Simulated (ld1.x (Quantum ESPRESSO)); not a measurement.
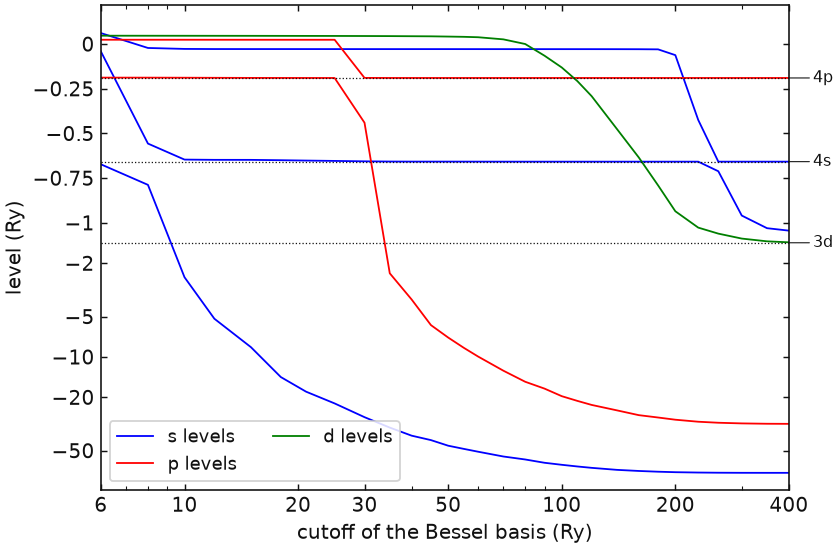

Figure 1. The pseudo-atom Hamiltonian at the reference potential is diagonalised in spherical Bessel functions (20 bohr box) up to the cutoff. Curves: the lowest levels of each channel that holds a bound state. Dotted lines: the all-electron valence levels.

- Ghost states: below the valence levels: s at -995.7 eV, p at -429.3 eV, s at -15.6 eV. A ghost is a state of the pseudo-atom that lies below a valence level of its channel, or is bound in a channel without one, and matches no all-electron valence level; bound levels above the valence ones can be real empty states. Not every valence level is met: 3d ends 0.011 Ry too high at the highest cutoff, where a miss can come from the basis as well as from the potential. In Ry: s -73.18, p -31.55, s -1.14.
- Onset of the ghost: the lowest s curve lies clearly below the lowest valence level of its channel from about 8 Ry on and ends at -73.18 Ry.
- All-electron valence levels: 4s: -0.66 Ry; 4p: -0.19 Ry; 3d: -1.41 Ry.

# Pseudopotential generation: Ga (part 1 of 2)

Gallium (Ga, Z = 31), core [Ar], reference valence 3d10 4s2 4p1, valence charge 13. Computed at this level: TM potential, PBE, scalar-relativistic, made with ld1.x (Quantum ESPRESSO) 7.5.

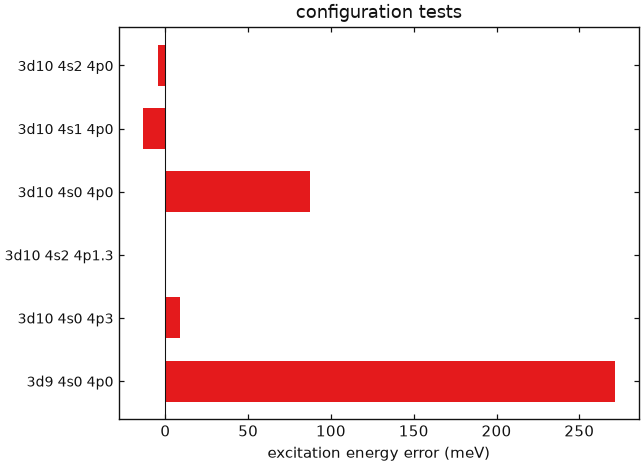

Figure 2. Errors, all-electron minus pseudo, of the energies of valence configurations relative to the unpolarised reference 3d10 4s2 4p1. Not all tests gave a result: 1 of 7 tests not solved.

- Worst configuration: 3d9 4s0 4p0 (charge +4): the error is +272 meV on an all-electron energy of +121.96 eV relative to the reference, or 0.22 %.
- Configurations within 10 meV and within 50 meV: 3 and 4 of 6. The potential isn't sound: its ghost test gives ghost states below the valence levels: s at -995.7 eV, p at -429.3 eV, s at -15.6 eV.

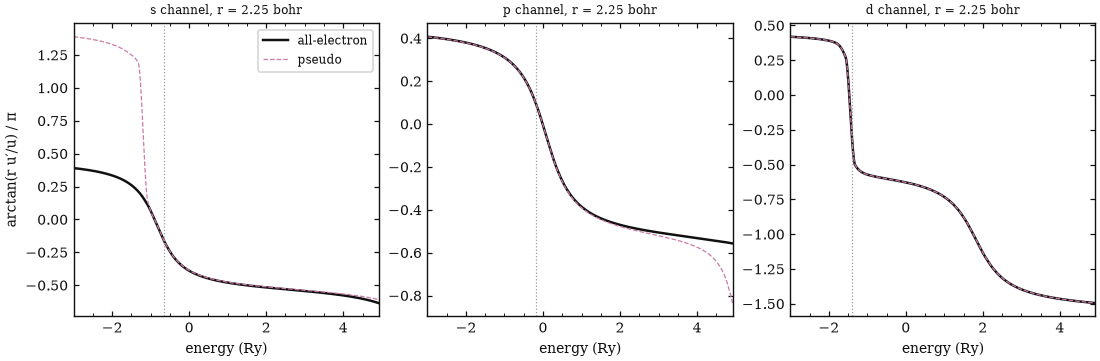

Figure 3. Unwrapped phase arctan(r u′/u) in units of π against energy, all-electron (solid) and pseudo (dashed); the pseudo phase is matched to the all-electron one at the reference energy. Here u = r R(r). A near-vertical step is a level narrower than the spacing of the points behind the curves. The dotted line marks the reference energy of the channel.

- Ghost states: Going away from the reference energies, the phases part by more than π/2 in: s at about -1.2 Ry (below its reference energy, pseudo phase higher, at the flagged ghost). Such a step is either a state that only one of the two atoms has or an ordinary level shifted in energy. The separate test gives: ghost states below the valence levels: s at -995.7 eV, p at -429.3 eV, s at -15.6 eV. The other bound ghosts lie below the range of the plot.
- Range over which the phases agree within 0.05 rad: s: between about -1.0 and 4.4 Ry; p: up to about 3.1 Ry; d: over the whole range drawn.
- First channel to depart above its reference energy: the p channel: its phase error passes 0.05 rad 3.2 Ry above its reference energy, against 5.1 Ry for s.

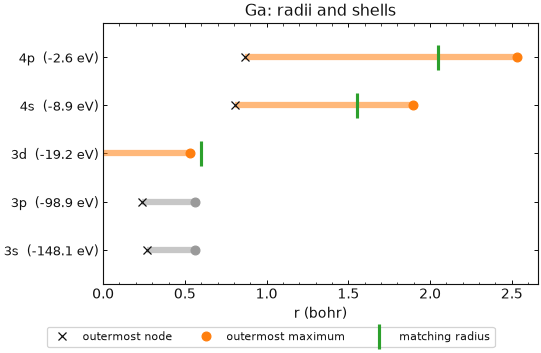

Figure 4. Outer shells of the all-electron reference atom: each bar runs from the outermost node (or the nucleus) to the outermost maximum of u(r); the tick is the radius chosen for the pseudo-wave. Shells without a tick have no pseudo-wave of their own. Levels, nodes and maxima are from ld1.x, scalar-relativistic.

- Radii against the shells: 3d: 0.60 bohr, outside the maximum; 4s: 1.55 bohr, between node and maximum; 4p: 2.05 bohr, between node and maximum.

These pictures come from the run below.

### Input
```
 &input
   title='Ga', zed=31., rel=1, dft='PBE', iswitch=3,
   config='[Ar] 3d10 4s2 4p1',
   nld=3, rlderiv=2.25, eminld=-3.0, emaxld=5.0, deld=0.02
 /
 &inputp
   pseudotype=2, tm=.true., lloc=2,
   nlcc=.false.,
   file_pseudopw='Ga.UPF', file_wfcaegen='ae.wfc', file_wfcncgen='nc.wfc', file_beta='beta', file_chi='chi'
 /
3
4S  1  0   2.00   0.00  1.55  1.55  0.0
4P  2  1   1.00   0.00  2.05  2.05  0.0
3D  3  2  10.00   0.00  0.60  0.60  0.0
 &test
   configts(1)='3d10 4s2 4p1'
 /
```

### Input of the test run
```
 &input
   title='Ga', zed=31., rel=1, dft='PBE', iswitch=2,
   config='[Ar] 3d10 4s2 4p1'
 /
 &test
   file_pseudo='Ga.UPF', nconf=8,
   configts(1)='3d10 4s2 4p1',
   configts(2)='3d10 4s2 4p0',
   configts(3)='3d10 4s1 4p0',
   configts(4)='3d10 4s0 4p0',
   configts(5)='3d10 4s2 4p1.3',
   configts(6)='3d9 4s2 4p2',
   configts(7)='3d10 4s0 4p3',
   configts(8)='3d9 4s0 4p0'
 /
```

Launched with:
```bash
ld1.x < Ga.in > Ga.out
```

### The program's output
```
     Program LD1 v.7.5
     --------------------------- All-electron run ----------------------------

     Ga
     scalar relativistic calculation

     atomic number is 31.00
     dft =PBE   lsd =0 sic =0 latt =0  beta=0.20 tr2=1.0E-14
     Exchange-correlation= PBE
                           (   1   4   3   4   0   0   0)
     mesh =1205 r(mesh) = 101.09016 a.u. xmin = -7.00 dx = 0.01250
     1 Ry =  13.60569312 eV, c = 137.03599908

     n l     nl                  e(Ry)          e(Ha)          e(eV)
     1 0     1S 1( 2.00)      -751.8885      -375.9443    -10229.9645
     2 0     2S 1( 2.00)       -92.7792       -46.3896     -1262.3250
     2 1     2P 1( 6.00)       -80.7630       -40.3815     -1098.8366
     3 0     3S 1( 2.00)       -10.8870        -5.4435      -148.1258
     3 1     3P 1( 6.00)        -7.2660        -3.6330       -98.8592
     3 2     3D 1(10.00)        -1.4078        -0.7039       -19.1544
     4 0     4S 1( 2.00)        -0.6577        -0.3288        -8.9483
     4 1     4P 1( 1.00)        -0.1896        -0.0948        -2.5791

     final scf error:  1.8E-15 reached in  28 iterations

     Etot =   -3887.879138 Ry,   -1943.939569 Ha,  -52897.290452 eV

     Ekin =    3953.977613 Ry,    1976.988806 Ha,   53796.606017 eV
     Encl =   -9369.232565 Ry,   -4684.616282 Ha, -127474.903073 eV
     Eh   =    1678.315257 Ry,     839.157629 Ha,   22834.642352 eV
     Exc  =    -150.939443 Ry,     -75.469722 Ha,   -2053.635748 eV

     normalization and overlap integrals

     s(1S/1S) =  1.000000  <r> =   0.0486  <r2> =    0.0032  r(max) =   0.0319
     s(2S/2S) =  1.000000  <r> =   0.2178  <r2> =    0.0560  r(max) =   0.1833
     s(2P/2P) =  1.000000  <r> =   0.1907  <r2> =    0.0446  r(max) =   0.1464
     s(3S/3S) =  1.000000  <r> =   0.6518  <r2> =    0.4906  r(max) =   0.5647
     s(3P/3P) =  1.000000  <r> =   0.6791  <r2> =    0.5442  r(max) =   0.5647
     s(3D/3D) =  1.000000  <r> =   0.8106  <r2> =    0.8629  r(max) =   0.5305
     s(4S/4S) =  1.000000  <r> =   2.3423  <r2> =    6.3902  r(max) =   1.8984
     s(4P/4P) =  1.000000  <r> =   3.4262  <r2> =   14.2371  r(max) =   2.5307

     ------------------------ End of All-electron run ------------------------

     --------------------- Generating NC pseudopotential ---------------------

      Generating local pot.: lloc=2, matching radius rcloc =   0.6000

      Wfc   4S  rcut= 1.554  Using Troullier-Martins method

      Wfc   4P  rcut= 2.046  Using Troullier-Martins method

     ------------------- End of pseudopotential generation -------------------

     --------------------------- All-electron run ----------------------------

     Ga
     scalar relativistic calculation

     atomic number is 31.00
     dft =PBE   lsd =0 sic =0 latt =0  beta=0.20 tr2=1.0E-14
     Exchange-correlation= PBE
                           (   1   4   3   4   0   0   0)
     mesh =1205 r(mesh) = 101.09016 a.u. xmin = -7.00 dx = 0.01250
     1 Ry =  13.60569312 eV, c = 137.03599908

     n l     nl                  e(Ry)          e(Ha)          e(eV)
     1 0     1S 1( 2.00)      -751.8885      -375.9443    -10229.9645
     2 0     2S 1( 2.00)       -92.7792       -46.3896     -1262.3250
     2 1     2P 1( 6.00)       -80.7630       -40.3815     -1098.8366
     3 0     3S 1( 2.00)       -10.8870        -5.4435      -148.1258
     3 1     3P 1( 6.00)        -7.2660        -3.6330       -98.8592
     3 2     3D 1(10.00)        -1.4078        -0.7039       -19.1544
     4 0     4S 1( 2.00)        -0.6577        -0.3288        -8.9483
     4 1     4P 1( 1.00)        -0.1896        -0.0948        -2.5791

     final scf error:  1.8E-15 reached in  28 iterations

     Etot =   -3887.879138 Ry,   -1943.939569 Ha,  -52897.290452 eV

     Ekin =    3953.977613 Ry,    1976.988806 Ha,   53796.606017 eV
     Encl =   -9369.232565 Ry,   -4684.616282 Ha, -127474.903073 eV
     Eh   =    1678.315257 Ry,     839.157629 Ha,   22834.642352 eV
     Exc  =    -150.939443 Ry,     -75.469722 Ha,   -2053.635748 eV

     normalization and overlap integrals

     s(1S/1S) =  1.000000  <r> =   0.0486  <r2> =    0.0032  r(max) =   0.0319
     s(2S/2S) =  1.000000  <r> =   0.2178  <r2> =    0.0560  r(max) =   0.1833
     s(2P/2P) =  1.000000  <r> =   0.1907  <r2> =    0.0446  r(max) =   0.1464
     s(3S/3S) =  1.000000  <r> =   0.6518  <r2> =    0.4906  r(max) =   0.5647
     s(3P/3P) =  1.000000  <r> =   0.6791  <r2> =    0.5442  r(max) =   0.5647
     s(3D/3D) =  1.000000  <r> =   0.8106  <r2> =    0.8629  r(max) =   0.5305
     s(4S/4S) =  1.000000  <r> =   2.3423  <r2> =    6.3902  r(max) =   1.8984
     s(4P/4P) =  1.000000  <r> =   3.4262  <r2> =   14.2371  r(max) =   2.5307

     ------------------------ End of All-electron run ------------------------

     Computing logarithmic derivative in   2.24742
     Computing logarithmic derivative in   2.24742
     Computing the partial wave expansion
     R is outside the sphere for l=    0 j= 0.00
     R is outside the sphere for l=    1 j= 0.00
       no projector for channel:   2

     ---------------------- Testing the pseudopotential ----------------------

     Ga
     scalar relativistic calculation

     atomic number is 31.00   valence charge is 13.00
     dft =PBE   lsd =0 sic =0 latt =0  beta=0.20 tr2=1.0E-14
     mesh =1205 r(mesh) = 101.09016 xmin = -7.00 dx = 0.01250

     n l     nl             e AE (Ry)        e PS (Ry)    De AE-PS (Ry)
     3 2     3D   1(10.00)       -1.40782       -1.40749       -0.00033
     1 0     4S   1( 2.00)       -0.65769       -0.65769        0.00000
     2 1     4P   1( 1.00)       -0.18956       -0.18956       -0.00000

     eps = 7.2E-15  iter = 27

     Etot =   -3887.879138 Ry,   -1943.939569 Ha,  -52897.290452 eV
     Etotps =  -154.134445 Ry,     -77.067223 Ha,   -2097.105960 eV

     Ekin =     250.905688 Ry,     125.452844 Ha,    3413.745789 eV
     Encl =    -530.863807 Ry,    -265.431903 Ha,   -7222.770047 eV
     Ehrt =     144.745674 Ry,      72.372837 Ha,    1969.365226 eV
     Ecxc =     -20.667300 Ry,     -10.333650 Ha,    -281.192935 eV
     Epseu=       1.745299 Ry,       0.872650 Ha,      23.746008 eV

     ---------------------- End of pseudopotential test ----------------------
```

### Output of the test run (extracts)
```
     ---------------------- Testing the pseudopotential ----------------------

     Ga
     scalar relativistic calculation

     atomic number is 31.00   valence charge is 13.00
     dft =PBE   lsd =0 sic =0 latt =0  beta=0.20 tr2=1.0E-14
     mesh =1205 r(mesh) = 101.09016 xmin = -7.00 dx = 0.01250

     n l     nl             e AE (Ry)        e PS (Ry)    De AE-PS (Ry)
     3 2     3D   1(10.00)       -1.40782       -1.40749       -0.00033
     1 0     4S   1( 2.00)       -0.65769       -0.65769        0.00000
     2 1     4P   1( 1.00)       -0.18956       -0.18956       -0.00000

     eps = 3.9E-15  iter = 27

     Etot =   -3887.879138 Ry,   -1943.939569 Ha,  -52897.290452 eV
     Etotps =  -154.134445 Ry,     -77.067223 Ha,   -2097.105959 eV

     Ekin =     250.905688 Ry,     125.452844 Ha,    3413.745791 eV
     Encl =    -530.863807 Ry,    -265.431903 Ha,   -7222.770047 eV
     Ehrt =     144.745674 Ry,      72.372837 Ha,    1969.365225 eV
     Ecxc =     -20.667300 Ry,     -10.333650 Ha,    -281.192935 eV
     Epseu=       1.745299 Ry,       0.872650 Ha,      23.746007 eV

     ---------------------- End of pseudopotential test ----------------------

     ---------------------- Testing the pseudopotential ----------------------

     Ga
     scalar relativistic calculation

     atomic number is 31.00   valence charge is 13.00
     dft =PBE   lsd =0 sic =0 latt =0  beta=0.20 tr2=1.0E-14
     mesh =1205 r(mesh) = 101.09016 xmin = -7.00 dx = 0.01250

     n l     nl             e AE (Ry)        e PS (Ry)    De AE-PS (Ry)
     3 2     3D   1(10.00)       -2.01549       -2.01727        0.00178
     1 0     4S   1( 2.00)       -1.20034       -1.20143        0.00108
     2 1     4P   1( 0.00)       -0.66647       -0.66728        0.00081

     eps = 4.9E-15  iter = 30

     Etot =   -3887.461073 Ry,   -1943.730537 Ha,  -52891.602393 eV
     Etotps =  -153.716056 Ry,     -76.858028 Ha,   -2091.413481 eV
     dEtot_ae =       0.418065 Ry
     dEtot_ps =       0.418389 Ry,   Delta E=      -0.000325 Ry

     Ekin =     250.953096 Ry,     125.476548 Ha,    3414.390808 eV
     Encl =    -523.139144 Ry,    -261.569572 Ha,   -7117.670656 eV
     Ehrt =     137.220177 Ry,      68.610088 Ha,    1866.975617 eV
     Ecxc =     -20.304207 Ry,     -10.152103 Ha,    -276.252807 eV
     Epseu=       1.554023 Ry,       0.777011 Ha,      21.143557 eV

     ---------------------- End of pseudopotential test ----------------------
```

(Continued in part 2.) Outcome of the run: generated, with a ghost state; 3d isn't converged at 400 Ry in the Bessel test.

Time and hardware: the run behind this took 1.2 s (wall time) on one thread (processor not recorded).
